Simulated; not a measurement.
Pt (Fm-3m, No. 225): the input geometry of an electronic-structure calculation (not necessarily at equilibrium).

```cif
data_structure
_symmetry_space_group_name_H-M 'P 1'
_symmetry_Int_Tables_number 1
_cell_length_a 3.9200
_cell_length_b 3.9200
_cell_length_c 3.9200
_cell_angle_alpha 90.000
_cell_angle_beta 90.000
_cell_angle_gamma 90.000
_cell_volume 60.24
loop_
_atom_site_label
_atom_site_type_symbol
_atom_site_fract_x
_atom_site_fract_y
_atom_site_fract_z
_atom_site_occupancy
Pt1 Pt 0.00000 0.00000 0.00000 1
Pt2 Pt 0.00000 0.50000 0.50000 1
Pt3 Pt 0.50000 0.00000 0.50000 1
Pt4 Pt 0.50000 0.50000 0.00000 1
```

Question: What will an iDPC-like image along [001] show? Simulated as the projected potential of neutral atoms (B = 0.8 Å²) blurred by a 0.89 Å probe, the thin-sample limit of integrated differential phase contrast. The display is stretched by a gamma of 0.65; percentages refer to the linear signal. A slight drift and the speckle of an amorphous layer were added.

Answer: The columns repeat on a square net with a repeat of 1.96 Å (plane group p4mm). All columns are alike (Pt). The shortest distance between visible columns is 1.96 Å in projection. Along the beam the structure repeats every 3.92 Å (by the cell; the image doesn't show it).

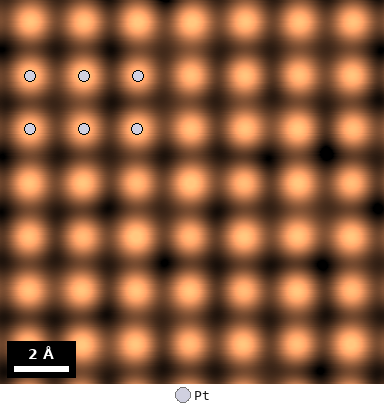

The simulated image, with the columns of the model marked in one corner.

Cost: the PBE single point behind this took 0.79 s of wall time on 4 threads (processor not recorded). The program was a development build.
